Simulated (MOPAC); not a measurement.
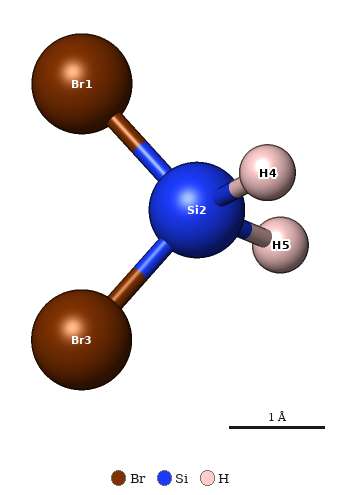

Figure 1. The input geometry (ball-and-stick view, seen at a tilt; atoms are numbered from 1 in the order of the input). Bond lengths as drawn: Br–Si 1.86 Å and H–Si 1.49 Å.

SiH$_{2}$Br$_{2}$: frequency calculation

SiH$_{2}$Br$_{2}$, SMILES Br[SiH2]Br, computed with PM3, closed shell (MOPAC 23.2.5).

The geometry was optimised with PM3.

**Log**
```
MOPAC v23.2.5
PM3 CALCULATION RESULTS

 *  PM3        - The PM3 Hamiltonian to be used
 *  FORCE      - FORCE CALCULATION SPECIFIED
 *  THREADS=1  - MULTI-THREADING NOT USED
 *  AUX        - OUTPUT AUXILIARY INFORMATION
 *  THERMO     - THERMODYNAMIC QUANTITIES TO BE CALCULATED
PM3 THERMO(298,398,100) FORCE AUX(PRECISION=9) THREADS=1
 Br2H2Si charge 0

   ATOM   CHEMICAL          X               Y               Z
  NUMBER   SYMBOL      (ANGSTROMS)     (ANGSTROMS)     (ANGSTROMS)

     1      Br         -1.48892100  *  -0.90821300  *   0.21756400  *
     2      Si          0.15074300  *  -0.03696600  *   0.05650800  *
     3      Br         -0.42126800  *   1.47285400  *  -0.87451400  *
     4       H          1.09722200  *  -0.84090600  *  -0.77117400  *
     5       H          0.68277500  *   0.33995000  *   1.39893600  *

          CARTESIAN COORDINATES

    NO.       ATOM           X           Y           Z

     1        Br         -1.4889     -0.9082      0.2176
     2        Si          0.1507     -0.0370      0.0565
     3        Br         -0.4213      1.4729     -0.8745
     4         H          1.0972     -0.8409     -0.7712
     5         H          0.6828      0.3400      1.3989

           Empirical Formula: H2 Br2 Si  =     5 atoms

      MOLECULAR POINT GROUP   :   C2v

      RHF CALCULATION, NO. OF DOUBLY OCCUPIED LEVELS = 10

          HEAT OF FORMATION =     -47.175942 KCALS/MOLE

          CARTESIAN COORDINATE DERIVATIVES

   NUMBER  ATOM         X            Y            Z

     1      Br      0.002881    -0.001689     0.002945
     2      Si      0.004739    -0.000885     0.000006
     3      Br     -0.000530     0.004555    -0.006072
     4       H     -0.001326     0.004241     0.004666
     5       H     -0.005764    -0.006222    -0.001545

 DIPOLE           X         Y         Z       TOTAL
 POINT-CHG.     2.251    -2.623     0.000     3.457
 HYBRID        -0.242     0.282     0.000     0.372
 SUM            2.009    -2.341     0.000     3.085

          GRADIENT NORM =   0.01472

          MOLECULAR WEIGHT =  189.91

          ROTATIONAL CONSTANTS IN CM(-1)

          A =    0.37354731   B =    0.05221370   C =    0.04661159

           PRINCIPAL MOMENTS OF INERTIA IN UNITS OF 10**(-40)*GRAM-CM**2

          A =       74.9376   B =      536.1189   C =      600.5534

          ORIENTATION OF MOLECULE IN FORCE CALCULATION

    NO.       ATOM         X         Y         Z

     1         Br      -1.2043   -0.7685    0.0000
     2         Si       0.6595   -0.7685    0.0000
     3         Br       0.9425    1.0736    0.0000
     4          H       1.1879   -1.3842   -1.2526
     5          H       1.1877   -1.3844    1.2525

    FIRST DERIVATIVES WILL BE USED IN THE CALCULATION OF SECOND DERIVATIVES

          ESTIMATED TIME TO COMPLETE CALCULATION =        0.12 SECONDS

    FOR POINT-GROUP C2v  THERE ARE   4 UNIQUE SYMMETRY FUNCTIONS.

 STEP:   1 TIME =     0.00 SECS, INTEGRAL =      0.00 TIME LEFT: 172799.99
 STEP:   2 TIME =     0.00 SECS, INTEGRAL =      0.01 TIME LEFT: 172799.99
 STEP:   3 TIME =     0.00 SECS, INTEGRAL =      0.01 TIME LEFT: 172799.98
 STEP:   4 TIME =     0.00 SECS, INTEGRAL =      0.01 TIME LEFT: 172799.98
 STEP:   5 TIME =     0.00 SECS, INTEGRAL =      0.01 TIME LEFT: 172799.98
 STEP:   6 TIME =     0.00 SECS, INTEGRAL =      0.02 TIME LEFT: 172799.98
 STEP:   7                       INTEGRAL =      0.02 TIME LEFT: 172799.98
 STEP:   8                       INTEGRAL =      0.02 TIME LEFT: 172799.98
 STEP:   9                       INTEGRAL =      0.02 TIME LEFT: 172799.98
 STEP:  10 TIME =     0.00 SECS, INTEGRAL =      0.02 TIME LEFT: 172799.98
 STEP:  11 TIME =     0.00 SECS, INTEGRAL =      0.02 TIME LEFT: 172799.98
 STEP:  12 TIME =     0.00 SECS, INTEGRAL =      0.02 TIME LEFT: 172799.98
 STEP:  13                       INTEGRAL =      0.02 TIME LEFT: 172799.98
 STEP:  14                       INTEGRAL =      0.02 TIME LEFT: 172799.98
 STEP:  15                       INTEGRAL =      0.02 TIME LEFT: 172799.98

(To convert to Hartree/Bohr^2, multiply by (10^(-21) x N x a0^2)/(4.184 x 627.51) =  0.0642)

           FORCE MATRIX IN MILLIDYNES/ANGSTROM

                 Br  1      Si  2      Br  3       H  4       H  5
 ------------------------------------------------------------------
    Br    1   2.696664
    Si    2   2.012834   5.741120
    Br    3   0.677336   2.011367   2.696664
     H    4   0.240035   1.961411   0.241373   2.209918
     H    5   0.239708   1.961239   0.239793   0.151368   2.209918

          HEAT OF FORMATION =     -47.175942 KCALS/MOLE

          ZERO POINT ENERGY      11.164 KCAL/MOL

           NORMAL COORDINATE ANALYSIS (Total motion = 1 Angstrom)

   Root No.       1         2         3         4         5         6         7         8

                 1 A1      2 A1      1 B2      1 B1      1 A2      2 B2      3 A1      2 B1

                 180.0     418.8     436.6     567.0     688.2     788.7     853.2    1934.2

           1   -0.1408    0.0883   -0.0674    0.0000    0.0000   -0.0008    0.0009   -0.0000
           2   -0.1709   -0.0025    0.0017   -0.0000   -0.0000    0.0026   -0.0005    0.0000
           3   -0.0000   -0.0000    0.0000    0.0072    0.0055    0.0000   -0.0000   -0.0003
           4   -0.1326   -0.2084    0.2000    0.0000    0.0000   -0.0306    0.0150   -0.0000
           5    0.1545    0.2428    0.1716    0.0000    0.0000   -0.0263   -0.0174   -0.0000
           6    0.0000    0.0000   -0.0000   -0.0577    0.0000    0.0000   -0.0000   -0.0264
           7    0.1903   -0.0110   -0.0086   -0.0000   -0.0000    0.0025    0.0004    0.0000
           8    0.1132   -0.0877   -0.0669    0.0000    0.0000   -0.0012   -0.0010   -0.0000
           9   -0.0000   -0.0000   -0.0000    0.0072   -0.0055   -0.0000    0.0000   -0.0003
          10   -0.1150   -0.1636    0.2282    0.2612    0.3753    0.3620   -0.2591   -0.1842
          11    0.1340    0.1907    0.1959   -0.3043    0.3220    0.3107    0.3020    0.2146
          12    0.0092    0.0138    0.0000    0.2334   -0.0000   -0.0000   -0.2816    0.3958
          13   -0.1150   -0.1636    0.2282   -0.2612   -0.3753    0.3620   -0.2591    0.1842
          14    0.1340    0.1907    0.1959    0.3043   -0.3220    0.3107    0.3020   -0.2146
          15   -0.0092   -0.0138    0.0000    0.2334    0.0000   -0.0000    0.2816    0.3958

   Root No.       9

                 4 A1

                1942.4

           1    0.0004
           2   -0.0002
           3    0.0000
           4    0.0113
           5   -0.0132
           6    0.0000
           7    0.0001
           8   -0.0005
           9   -0.0000
          10   -0.1785
          11    0.2080
          12    0.4072
          13   -0.1785
          14    0.2080
          15   -0.4072

           MASS-WEIGHTED COORDINATE ANALYSIS (NORMAL COORDINATES)

   Root No.       1         2         3         4         5         6         7         8

                 1 A1      2 A1      1 B2      1 B1      1 A2      2 B2      3 A1      2 B1

                 180.0     418.8     436.6     567.0     688.2     788.7     853.2    1934.2

           1   -0.4181    0.3829   -0.3565    0.0000    0.0000   -0.0104    0.0112   -0.0000
           2   -0.5075   -0.0108    0.0087   -0.0000   -0.0000    0.0329   -0.0069    0.0000
           3   -0.0000   -0.0000    0.0000    0.0878    0.0700    0.0000   -0.0000   -0.0044
           4   -0.2334   -0.5356    0.6267    0.0000    0.0000   -0.2283    0.1128   -0.0000
           5    0.2720    0.6242    0.5378    0.0000    0.0000   -0.1959   -0.1314   -0.0000
           6    0.0000    0.0000   -0.0000   -0.4175    0.0000    0.0000   -0.0000   -0.1989
           7    0.5651   -0.0475   -0.0455   -0.0000   -0.0000    0.0310    0.0051    0.0000
           8    0.3362   -0.3801   -0.3537    0.0000    0.0000   -0.0153   -0.0121   -0.0000
           9   -0.0000   -0.0000   -0.0000    0.0878   -0.0700   -0.0000    0.0000   -0.0044
          10   -0.0384   -0.0797    0.1355    0.3583    0.5340    0.5111   -0.3701   -0.2624
          11    0.0447    0.0929    0.1163   -0.4175    0.4582    0.4386    0.4313    0.3057
          12    0.0031    0.0067    0.0000    0.3201   -0.0000   -0.0000   -0.4023    0.5638
          13   -0.0384   -0.0797    0.1355   -0.3583   -0.5340    0.5111   -0.3701    0.2624
          14    0.0447    0.0929    0.1163    0.4175   -0.4582    0.4386    0.4313   -0.3057
          15   -0.0031   -0.0067    0.0000    0.3201    0.0000   -0.0000    0.4023    0.5638

   Root No.       9

                 4 A1

                1942.4

           1    0.0055
           2   -0.0019
           3    0.0000
           4    0.0854
           5   -0.0996
           6    0.0000
           7    0.0011
           8   -0.0058
           9   -0.0000
          10   -0.2549
          11    0.2971
          12    0.5815
          13   -0.2549
          14    0.2971
          15   -0.5815

          DESCRIPTION OF VIBRATIONS

 VIBRATION          1    1A1         ATOM PAIR     ENERGY CONTRIBUTION    RADIAL
 FREQUENCY           180.00         Br1 -- Br3         +28.6% (112.5%)    100.0%
 TRANSITION DIPOLE   1.2811         Si2 -- Br3         +20.5% ( 95.3%)      5.3%
 TRAVEL (Ang.)       0.1111         Br1 -- Si2         +20.5% ( 95.3%)      5.3%
 REDUCED MASS       30.3288         Si2 -- H 5         +15.2% ( 82.0%)     28.6%
 EFFECTIVE MASS     86.0975         Si2 -- H 4         +15.2% ( 82.0%)     28.6%
 FORCE CONSTANT      0.5790

 VIBRATION          2    2A1         ATOM PAIR     ENERGY CONTRIBUTION    RADIAL
 FREQUENCY           418.79         Br1 -- Si2         +29.6% (101.1%)     67.7%
 TRANSITION DIPOLE   1.7981         Si2 -- Br3         +29.6% (101.1%)     67.7%
 TRAVEL (Ang.)       0.0994         Si2 -- H 5         +18.9% ( 80.9%)     28.7%
 REDUCED MASS       16.2940         Si2 -- H 4         +18.9% ( 80.9%)     28.7%
 EFFECTIVE MASS     44.3722
 FORCE CONSTANT      1.6837

 VIBRATION          3    1B2         ATOM PAIR     ENERGY CONTRIBUTION    RADIAL
 FREQUENCY           436.57         Si2 -- Br3         +28.9% ( 93.3%)     77.5%
 TRANSITION DIPOLE   1.4875         Br1 -- Si2         +28.9% ( 93.3%)     77.5%
 TRAVEL (Ang.)       0.0994         Si2 -- H 5         +20.0% ( 77.6%)      0.0%
 REDUCED MASS       15.6473         Si2 -- H 4         +20.0% ( 77.6%)      0.0%
 EFFECTIVE MASS     38.7019
 FORCE CONSTANT      1.7571

 VIBRATION          4    1B1         ATOM PAIR     ENERGY CONTRIBUTION    RADIAL
 FREQUENCY           566.96         Si2 -- H 4         +43.9% ( 90.0%)     12.1%
 TRANSITION DIPOLE   0.6274         Si2 -- H 5         +43.9% ( 90.0%)     12.1%
 TRAVEL (Ang.)       0.3157         Si2 -- Br3          +6.1% ( 33.6%)      0.0%
 REDUCED MASS        1.1936         Br1 -- Si2          +6.1% ( 33.6%)      0.0%
 EFFECTIVE MASS      4.9541
 FORCE CONSTANT      0.2260

 VIBRATION          5    1A2         ATOM PAIR     ENERGY CONTRIBUTION    RADIAL
 FREQUENCY           688.25         Si2 -- H 4         +50.0% ( 73.9%)      0.0%
 TRANSITION DIPOLE   0.0000         Si2 -- H 5         +50.0% ( 73.9%)      0.0%
 TRAVEL (Ang.)       0.4436
 REDUCED MASS        0.4980
 EFFECTIVE MASS      1.1710
 FORCE CONSTANT      0.1390

 VIBRATION          6    2B2         ATOM PAIR     ENERGY CONTRIBUTION    RADIAL
 FREQUENCY           788.67         Si2 -- H 5         +47.3% ( 68.7%)      0.0%
 TRANSITION DIPOLE   0.9342         Si2 -- H 4         +47.3% ( 68.7%)      0.0%
 TRAVEL (Ang.)       0.3641         Si2 -- Br3          +2.7% ( 16.4%)     47.6%
 REDUCED MASS        0.6450         Br1 -- Si2          +2.7% ( 16.4%)     47.6%
 EFFECTIVE MASS      2.3020
 FORCE CONSTANT      0.2364

 VIBRATION          7    3A1         ATOM PAIR     ENERGY CONTRIBUTION    RADIAL
 FREQUENCY           853.19         Si2 -- H 4         +48.8% ( 59.4%)      0.6%
 TRANSITION DIPOLE   0.5298         Si2 -- H 5         +48.8% ( 59.4%)      0.6%
 TRAVEL (Ang.)       0.3979         Si2 -- Br3          +1.2% (  9.2%)     39.9%
 REDUCED MASS        0.4991         Br1 -- Si2          +1.2% (  9.2%)     39.9%
 EFFECTIVE MASS      1.4145
 FORCE CONSTANT      0.2141

 VIBRATION          8    2B1         ATOM PAIR     ENERGY CONTRIBUTION    RADIAL
 FREQUENCY          1934.25         Si2 -- H 4         +49.8% ( 71.3%)     99.2%
 TRANSITION DIPOLE   0.0998         Si2 -- H 5         +49.8% ( 71.3%)     99.2%
 TRAVEL (Ang.)       0.2618         Si2 -- Br3          +0.2% (  4.6%)      0.0%
 REDUCED MASS        0.5088         Br1 -- Si2          +0.2% (  4.6%)      0.0%
 EFFECTIVE MASS      1.3894
 FORCE CONSTANT      1.1215

 VIBRATION          9    4A1         ATOM PAIR     ENERGY CONTRIBUTION    RADIAL
 FREQUENCY          1942.41         Si2 -- H 4         +49.9% ( 70.2%)     97.5%
 TRANSITION DIPOLE   0.0157         Si2 -- H 5         +49.9% ( 70.2%)     97.5%
 TRAVEL (Ang.)       0.2648
 REDUCED MASS        0.4950
 EFFECTIVE MASS      1.1739
 FORCE CONSTANT      1.1004

      SYMMETRY NUMBER FOR POINT-GROUP C2v =  2

          SYSTEM IS A GROUND STATE

 Br2H2Si charge 0

          MOLECULE IS NOT LINEAR

          THERE ARE  9 GENUINE VIBRATIONS IN THIS SYSTEM
          THIS THERMODYNAMICS CALCULATION IS LIMITED TO
          MOLECULES WHICH HAVE NO INTERNAL ROTATIONS

                    CALCULATED THERMODYNAMIC PROPERTIES
                                          *
   TEMP. (K)   PARTITION FUNCTION   H.O.F.    ENTHALPY  HEAT CAPACITY ENTROPY
                                   KCAL/MOL   CAL/MOLE    CAL/K/MOL  CAL/K/MOL

 298.00  VIB.     0.2606D+01                  1005.2889     7.9044     5.2768
         ROT.     0.8761D+05                   888.2803     2.9808    25.5965
         INT.     0.2283D+06                  1893.5692    10.8852    30.8734
         TRA.     0.2530D+28                  1480.4672     4.9680    41.6276
         TOT.                      -47.176    3374.0363    15.8532    72.5010

 298.00  VIB.     0.2606D+01                  1005.2889     7.9044     5.2768
         ROT.     0.8761D+05                   888.2803     2.9808    25.5965
         INT.     0.2283D+06                  1893.5692    10.8852    30.8734
         TRA.     0.2530D+28                  1480.4672     4.9680    41.6276
         TOT.                      -47.176    3374.0363    15.8532    72.5010

 398.00  VIB.     0.4711D+01                  1906.8698     9.9979     7.8710
         ROT.     0.1352D+06                  1186.3609     2.9808    26.4591
         INT.     0.6370D+06                  3093.2308    12.9787    34.3301
         TRA.     0.3905D+28                  1977.2682     4.9680    43.0651
         TOT.                      -45.479    5070.4990    17.9467    77.3953

   *: NOTE: HEATS OF FORMATION ARE RELATIVE TO THE
            ELEMENTS IN THEIR STANDARD STATE AT 298K
              (=  Standard Enthalpy of Formation).

            Hvib:  Zero-point energy is not included.
                   frequencies of less than zero cm-1 are not included.
            Hrot = (3/2)RT
            Htra = (3/2)RT + pV = (5/2)RT

            Heat capacity is Cp, not Cv

           FORCE CONSTANT IN CARTESIAN COORDINATES (Millidynes/A)

    ATOM   CHEMICAL       X               Y               Z
   NUMBER   SYMBOL  FORCE CONSTANT  FORCE CONSTANT  FORCE CONSTANT

      1      Br        2.630107        0.428123        0.230264
      2      Si        3.246149        3.304604        3.380410
      3      Br        0.553169        2.505061        0.230264
      4       H        0.561667        0.651645        1.553294
      5       H        0.561668        0.651640        1.553298

 *                    *
 * JOB ENDED NORMALLY *
 *                    *

 TOTAL JOB TIME:             0.04 SECONDS

 == MOPAC DONE ==
```

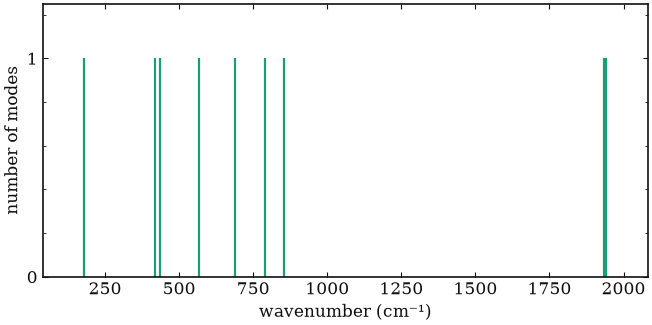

Figure 2. Harmonic vibrational wavenumbers from the force constants; neighbouring modes closer than 8 cm⁻¹ are counted in one stick. 9 modes from 180 to 1942 cm⁻¹, none imaginary.

The run was set up as follows.

**The input (mol.mop)**
```
PM3 THERMO(298,398,100) FORCE AUX(PRECISION=9) THREADS=1
Br2H2Si charge 0

Br    -1.488921 +1    -0.908213 +1     0.217564 +1
Si     0.150743 +1    -0.036966 +1     0.056508 +1
Br    -0.421268 +1     1.472854 +1    -0.874514 +1
H      1.097222 +1    -0.840906 +1    -0.771174 +1
H      0.682775 +1     0.339950 +1     1.398936 +1
```

Run as:
```bash
mopac mol.mop
```

**Key numbers**

```csv
quantity,value
outcome,converged
heat of formation,−47.18 kcal/mol
basis functions,14
zero-point energy,0.017790 hartree
"wavenumbers, lowest and highest",180 and 1942 cm⁻¹
hardware,"1 thread of Intel Xeon @ 2.90GHz (Ice Lake), 64 GiB of memory available, shared host"
peak memory,0.081 GiB
```

**Notes**

MOPAC's energies along a path are heats of formation.
